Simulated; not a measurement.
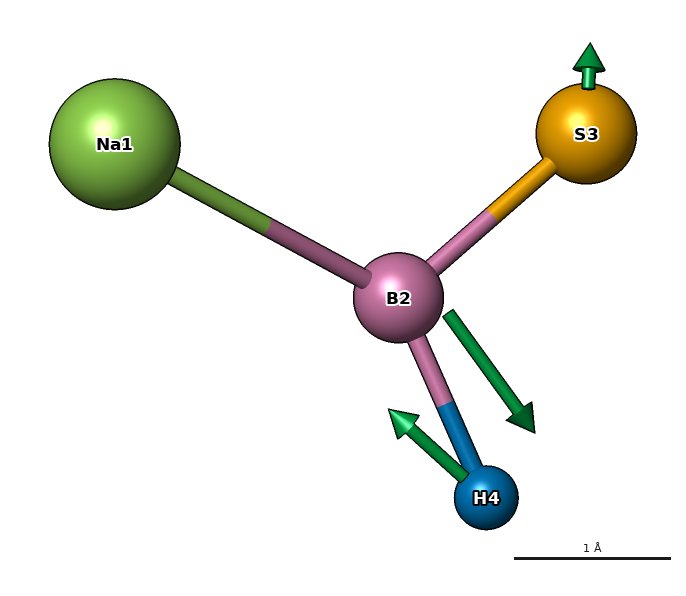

Arrows show the forces on the atoms, 0.3 Å of arrow for 1 eV/Å; forces under a tenth of the largest aren't drawn. The species has charge −1 and is a spin singlet. Level of theory: HSE06 (plane-wave form)-D4/def2-TZVPPD.

Q: On which atom is the force largest, and how large is it?

A: On B2: 3.22 eV/Å.

Q: Which bond do the forces act along most?

A: B2–H4, now 1.408 Å: the forces pull its atoms together, so a first step downhill shortens it.

List the force components in the frame of the picture (x right, y up, z towards the viewer), in eV/Å.

```tsv
atom	Fx	Fy	Fz
Na1	−0.27	0.09	0.11
B2	1.89	−2.60	−0.21
S3	0.04	1.01	−0.21
H4	−1.66	1.50	0.31
```

Cost: the run behind this (4 atoms in its input) needed 1.9 s of wall time on 4 threads (processor not recorded). The program was a development build.
